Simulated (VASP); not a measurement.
## AlIr (Pm-3m): a series in biaxial strain in the (111) plane

How do stress and energy of AlIr follow biaxial strain in the (111) plane?

Calculated with VASP 6.6.1; PBEsol; plane waves and PAW (Ir, Al); cell typed or built by script, in the first sound run; inputs show where later runs differ.

## Step 1: Starting point

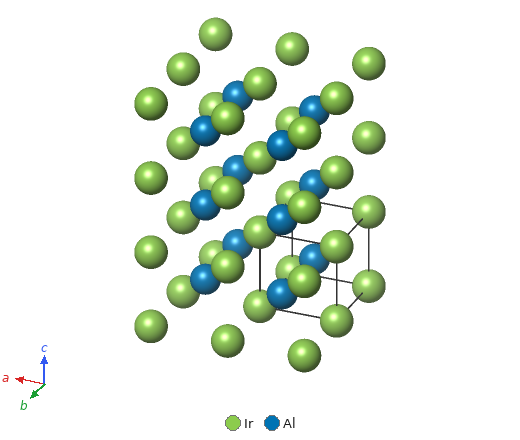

Start, viewed from a free direction; iridium green, aluminium blue. 2×2×3 cells are drawn. Some periodic images of atoms are drawn too.

Coordinates:

```
Ir Al
1.0
     2.98000    0.00000    0.00000
     0.00000    2.98000    0.00000
     0.00000    0.00000    2.98000
Ir Al
1 1
Direct
  0.00000 0.00000 0.00000
  0.50000 0.50000 0.50000
```

## Step 2: Relax the crystal, PBEsol

The series starts from the cell that this level prefers, so that zero strain is near zero stress.

This step took 2 runs in a row; the last is shown.

Level: PBEsol; plane waves and PAW (Ir, Al); cell typed or built by script.

Contents of INCAR:

```
SYSTEM = AlIr
PREC = Accurate
ENCUT = 450
EDIFF = 1E-07
NELM = 120
ISMEAR = 1
SIGMA = 0.15
LREAL = .FALSE.
ALGO = Normal
GGA = PS
NBANDS = 12
LASPH = .TRUE.
LORBIT = 11
LWAVE = .FALSE.
LCHARG = .FALSE.
KPAR = 8
IBRION = 2
NSW = 40
ISIF = 3
EDIFFG = -0.005
POTIM = 0.4
```

Contents of POSCAR:

```
AlIr
1.0
    2.9906660259      0.0000000000      0.0000000000
    0.0000000000      2.9906660259      0.0000000000
    0.0000000000      0.0000000000      2.9906660259
Ir Al
1 1
Direct
    0.0000000000      0.0000000000      0.0000000000
    0.5000000000      0.5000000000      0.5000000000
```

Contents of KPOINTS:

```
Automatic mesh
0
Gamma
17 17 17
0 0 0
```

PAW data sets: Ir and Al (PBE family, release 64).

Command:

```console
mpirun -np 8 vasp_std
```

What it wrote:

```text
[banner, memory and clock lines left out]
running    8 mpi-ranks, on    1 nodes
[...]
|                                                                             |
|           W    W    AA    RRRRR   N    N  II  N    N   GGGG   !!!           |
|           W    W   A  A   R    R  NN   N  II  NN   N  G    G  !!!           |
|           W    W  A    A  R    R  N N  N  II  N N  N  G       !!!           |
|           W WW W  AAAAAA  RRRRR   N  N N  II  N  N N  G  GGG   !            |
|           WW  WW  A    A  R   R   N   NN  II  N   NN  G    G                |
|           W    W  A    A  R    R  N    N  II  N    N   GGGG   !!!           |
|                                                                             |
|     For optimal performance we recommend to set                             |
|       NCORE = 2 up to number-of-cores-per-socket                            |
|     NCORE specifies how many cores store one orbital (NPAR=cpu/NCORE).      |
|     This setting can greatly improve the performance of VASP for DFT.       |
[...]
|     You enforced a specific xc type in the INCAR file but a different       |
|     [... a line on the potential file left out ...]
|     I HOPE YOU KNOW WHAT YOU ARE DOING!                                     |
|                                                                             |

 LDA part: xc-table for (Slater+PW92), standard interpolation
 POSCAR, INCAR and KPOINTS ok, starting setup
[...]
entering main loop
       N       E                     dE             d eps       ncg     rms          rms(c)
DAV:   1     0.522935571417E+02    0.52294E+02   -0.49470E+03  4056   0.805E+02
DAV:   2    -0.145386057604E+02   -0.66832E+02   -0.59532E+02  4036   0.196E+02
DAV:   3    -0.165499362047E+02   -0.20113E+01   -0.19910E+01  5076   0.379E+01
DAV:   4    -0.165758599917E+02   -0.25924E-01   -0.25917E-01  4396   0.424E+00
[...]
DAV:  11    -0.157971955524E+02    0.63585E-06   -0.22371E-06  4832   0.154E-02    0.244E-03
DAV:  12    -0.157971953032E+02    0.24920E-06   -0.73959E-08  2768   0.196E-03    0.499E-04
DAV:  13    -0.157971952888E+02    0.14420E-07   -0.72895E-09  2464   0.906E-04
   1 F= -.15797195E+02 E0= -.15797887E+02  d E =-.157972E+02
[...]
reached required accuracy - stopping structural energy minimisation
```

The job ended after 3.8 s (8 MPI ranks of Intel Xeon 6975P-C (Granite Rapids), shared host; peak memory 1.4 GiB).

The logs omit lines about the potential files and the build; timing stands in the text.

Parts of OUTCAR (step 2):

```text
  Total       -0.0002974     -0.0002974     -0.0002974      0.0000000      0.0000000     -0.0000000
  in kB       -0.0178142     -0.0178142     -0.0178142      0.0000000      0.0000000     -0.0000000
  external PRESSURE =      -0.0178142 kB  Pullay stress =       0.0000000 kB

 POSITION                                       TOTAL-FORCE (eV/Angst)
 -----------------------------------------------------------------------------------
      0.00000      0.00000      0.00000         0.000000      0.000000      0.000000
      1.49533      1.49533      1.49533         0.000000      0.000000      0.000000
 -----------------------------------------------------------------------------------
    total drift:                               -0.000000      0.000000      0.000000

  FREE ENERGIE OF THE ION-ELECTRON SYSTEM (eV)
  ---------------------------------------------------
  free  energy   TOTEN  =       -15.7971952888 eV

  energy  without entropy=      -15.7992712691  energy(sigma->0) =      -15.79788728

 reached required accuracy - stopping structural energy minimisation

[... 3 further parts left out ...]
[key lines of the parts left out:]
E-fermi :  10.8580
```

Read from the output:

* energy(sigma→0) of the program: -15.7979 eV
* stress, compression positive: 0.00 along [111], 0.00 across it (mean), GPa
* volume: 26.749 Å³
* ionic steps: 1

## Step 3: Strain along the normal, PBEsol

One member in full: the plane is strained by -1 %, and the strain along the normal is moved by secant steps until the normal stress is under 0.012 GPa or five steps are spent; the atoms relax at each step.

This step took 3 runs, each at a new trial strain with the atoms of the one before; the last is shown.

Level: PBEsol; plane waves and PAW (Ir, Al); cell typed or built by script.

INCAR, as its differences from that of step 2:

```diff
@@ -15,7 +15,7 @@
 LCHARG = .FALSE.
-KPAR = 8
-IBRION = 2
-NSW = 40
-ISIF = 3
-EDIFFG = -0.005
-POTIM = 0.4
+KPAR = 2
+IBRION = 1
+NSW = 25
+ISIF = 2
+EDIFFG = -0.004
+POTIM = 0.3
```

Contents of POSCAR:

```
AlIr
1.0
    2.9783555970      0.0175962320      0.0175962320
    0.0175962320      2.9783555970      0.0175962320
    0.0175962320      0.0175962320      2.9783555970
Ir Al
1 1
Direct
    0.0000000000      0.0000000000      0.0000000000
    0.5000000000      0.5000000000      0.5000000000
```

KPOINTS is that of step 2.

Command:

```console
mpirun -np 2 vasp_std
```

What it wrote:

```text
[banner, memory and clock lines left out]
running    2 mpi-ranks, on    1 nodes
[...]
[... a notice as in an earlier step ...]

 LDA part: xc-table for (Slater+PW92), standard interpolation
 POSCAR, INCAR and KPOINTS ok, starting setup
[...]
entering main loop
       N       E                     dE             d eps       ncg     rms          rms(c)
DAV:   1     0.507210169015E+02    0.50721E+02   -0.49597E+03 12176   0.805E+02
DAV:   2    -0.145891154068E+02   -0.65310E+02   -0.57582E+02 12088   0.194E+02
DAV:   3    -0.165471746881E+02   -0.19581E+01   -0.19431E+01 14920   0.374E+01
DAV:   4    -0.165720970298E+02   -0.24922E-01   -0.24915E-01 13084   0.421E+00
[...]
DAV:  11    -0.157889594762E+02    0.76524E-06   -0.22933E-06 14416   0.158E-02    0.243E-03
DAV:  12    -0.157889592405E+02    0.23569E-06   -0.68777E-08  8076   0.192E-03    0.542E-04
DAV:  13    -0.157889592246E+02    0.15991E-07   -0.79420E-09  7328   0.960E-04
   1 F= -.15788959E+02 E0= -.15789525E+02  d E =-.157890E+02
 BRION: g(F)=  0.454E-62 g(S)=  0.000E+00
 reached required accuracy - stopping structural energy minimisation
```

Wall time 20 s (2 MPI ranks); peak memory 0.49 GiB.

Parts of OUTCAR (step 3):

```text
  Total        0.5390155      0.5390155      0.5390155     -0.2701254     -0.2701254     -0.2701254
  in kB       32.6909489     32.6909489     32.6909489    -16.3829346    -16.3829346    -16.3829346
  external PRESSURE =      32.6909489 kB  Pullay stress =       0.0000000 kB

 POSITION                                       TOTAL-FORCE (eV/Angst)
 -----------------------------------------------------------------------------------
      0.00000      0.00000      0.00000         0.000000      0.000000      0.000000
      1.50677      1.50677      1.50677        -0.000000     -0.000000      0.000000
 -----------------------------------------------------------------------------------
    total drift:                               -0.000000      0.000000      0.000000

  FREE ENERGIE OF THE ION-ELECTRON SYSTEM (eV)
  ---------------------------------------------------
  free  energy   TOTEN  =       -15.7889592246 eV

  energy  without entropy=      -15.7906566090  energy(sigma->0) =      -15.78952502

[... 1 part as in an earlier step ...]

[... 3 further parts left out ...]
[key lines of the parts left out:]
E-fermi :  11.0480
```

This run gave:

| Property | Result |
| --- | --- |
| energy(sigma→0) of the program | -15.7895 eV |
| stress, compression positive | -0.01 along [111], 4.91 across it (mean), GPa |
| ionic steps | 1 |

## Step 4: All members

The other members went through these steps as far as the tables show, with the same cutoff and, step by step, the same mesh; 28 runs are not shown. The session took 0.33 core hours (wall time by ranks) on a shared machine.

```csv
in-plane strain (%),strain along the normal (%),"in-plane stress, tension positive (GPa)",energy above the unstrained row (meV/atom)
-2.000,1.615,-10.114,16.764
-1.500,1.178,-7.472,9.401
-1.000,0.765,-4.907,4.181
-0.500,0.371,-2.420,1.063
0,0.000,0.002,0.000
0.500,-0.350,2.356,0.947
1.000,-0.680,4.634,3.846
1.500,-0.993,?,?
2.000,-1.294,8.926,15.228
```

## Step 5: A fit to the known rows

A least-squares parabola through the 8 rows shown, with e the strain in %: stress = − 0.1499 e² + 4.763 e + 0.007311 (GPa), r.m.s. residual 0.0070 GPa.

At e = 1.5 this predicts 6.814 GPa.

## Step 6: Prediction against calculation

The calculation gives 6.827 GPa, so the prediction is 0.013 GPa too low, within twice the residual of the fit.

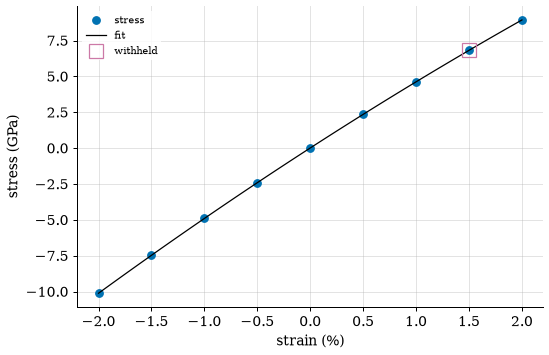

The rows, the fit and the withheld row.

Slopes at zero strain, from cubics through all rows: strain ratio -0.720, stress over strain 477 GPa.

## Step 7: What came out

| Property | Result |
| --- | --- |
| error of the predicted stress | -0.013 GPa |
| ratio of normal to in-plane strain | -0.720 |
| biaxial modulus | 477 GPa |

What this shows: As a check, the curvature of the energy gives 481 GPa for the same modulus (energy per volume = M × strain²), 1 % from the slope of the stress. These are static values: temperature and zero-point motion are left out. In a metal the slopes also depend on mesh and smearing, which were held through the series.

[Lines on the potential files, build, host, timing and source positions are cut from VASP's logs without a mark.]

[Logs are printed without paths, hosts, clocks, repeated set-up lines and the standing remarks that a program may print on its own settings, such as how far it seeks lower states.]

[Hosts, paths, dates, database ids (printed as entryN), source tags and the programs' standing remarks are cut or masked in the printed files.]

[In band tables of VASP the shares of atoms and orbitals are scaled to a sum of 1 inside the atoms' spheres.]
